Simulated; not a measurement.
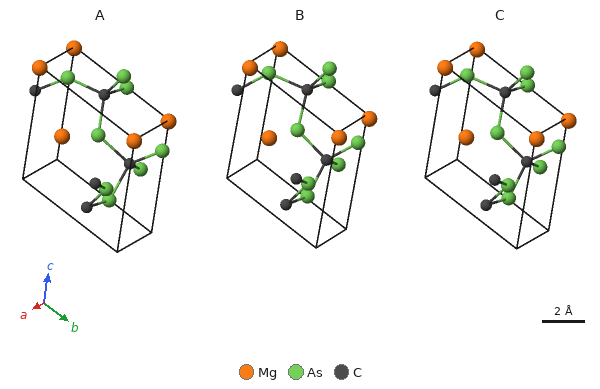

3 geometries from one relaxation of a crystal of MgAs2C (a generated structure, set up in P1), in shuffled order. The picture is a ball-and-stick view of the cell of the calculation, seen slightly off an axis.

Case: shaken.

The calculation used an electronic-structure code, DFT, PBEsol, plane waves, PAW. Settings: plane-wave cutoff 420 eV; k-point mesh 4 × 4 × 4; occupations fermi dirac; smearing width 0.05 eV; no spin polarisation; cell and atoms relaxed; force threshold 0.01 eV/Å; at most 120 steps.

> Order the frames from highest to lowest energy.

A, C, B. They are steps 0, 2, 9, at +67.0 meV per atom, +6.6 meV per atom relative to the last. The energy falls by 67.0 meV per atom in 6 accepted moves (9 points after the start). Largest force component: 2.2 eV/Å at the start, 0.0013 eV/Å at the end. Pressure: 1.74 GPa at the start and 0.00 GPa at the end. The line search rejected the trial step at point 4 of the run. At 2 points the geometry stayed and the basis and grid were re-selected for the new cell (energy shift of 0.4 meV per atom at most each time). A Mg atom moves most relative to the cell: 0.34 Å along [2 3 0]. By element the largest moves are Mg 0.34 Å, As 0.22 Å, C 0.10 Å. The volume changes by −2.4 %, with a 5.767 → 5.535 Å (−4.0 %), b 5.829 → 5.534 Å (−5.1 %), c 5.850 → 5.916 Å (+1.1 %), α 119.4° → 118.5°, β 120.4° → 118.5°, γ 91.1° → 88.8°. Among the contacts that change: As–C 1.866 → 2.028 Å, As–C 1.900 → 2.005 Å, As–C 2.092 → 2.005 Å, As–Mg 2.594 → 2.679 Å. Among the angles between lasting bonds that change: As–C–As 119.7° → 129.8°, As–C–As 120.8° → 112.5°, As–C–As 99.0° → 107.2°. The space group (tolerance 0.01 Å) goes from P1 (No. 1) to Fdd2 (No. 43). Cost: 65 s on 4 threads of Arm Neoverse V1, with other jobs on the host, peak memory 0.56 GiB.
